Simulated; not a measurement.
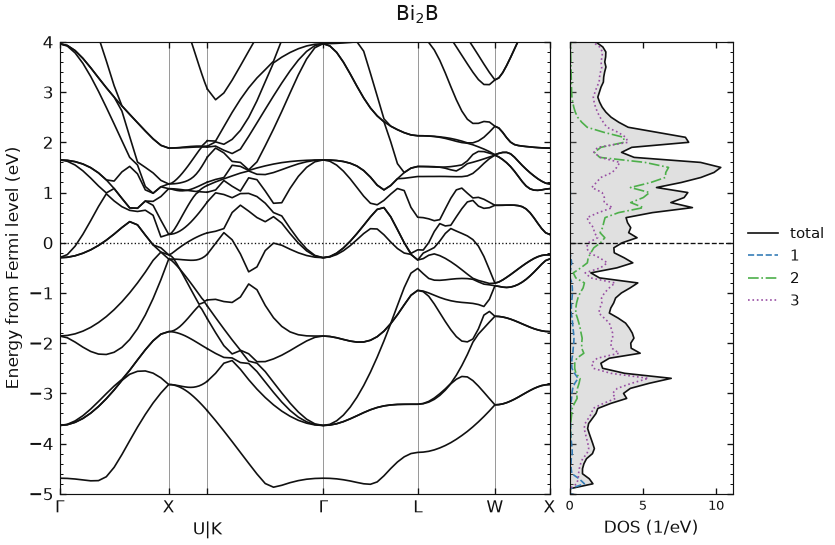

Band structure and density of states. Energies are counted from the Fermi level. The partial curves are projected on Löwdin-orthogonalised atomic shells.

The material is Bi2B, space group Fd-3m (No. 227), 6 atoms in the cell.

Computed with an electronic-structure code: DFT PBE, scalar-relativistic, plane waves, PAW, no spin polarisation, 8×8×8 k mesh, 420 eV cutoff, Gaussian smearing of 0.1 eV.

**The numbered curves are projections. Which is which? The candidates: B 2p, B 2s, Bi 6p.**

1 is B 2s; 2 is B 2p; 3 is Bi 6p.

**Metal, semiconductor or insulator?**

A metal: 3 bands cross the Fermi level along this path.

The structure is an invented one, so it need not be a known or stable phase. Spin-orbit coupling is left out, which matters for Bi.

The PBE single point behind this (6 atoms in its input) took 96 s on one thread of Intel Xeon Platinum 8488C (Sapphire Rapids), with a peak memory of 0.73 GiB. The host was shared with other jobs. The program was a development build.
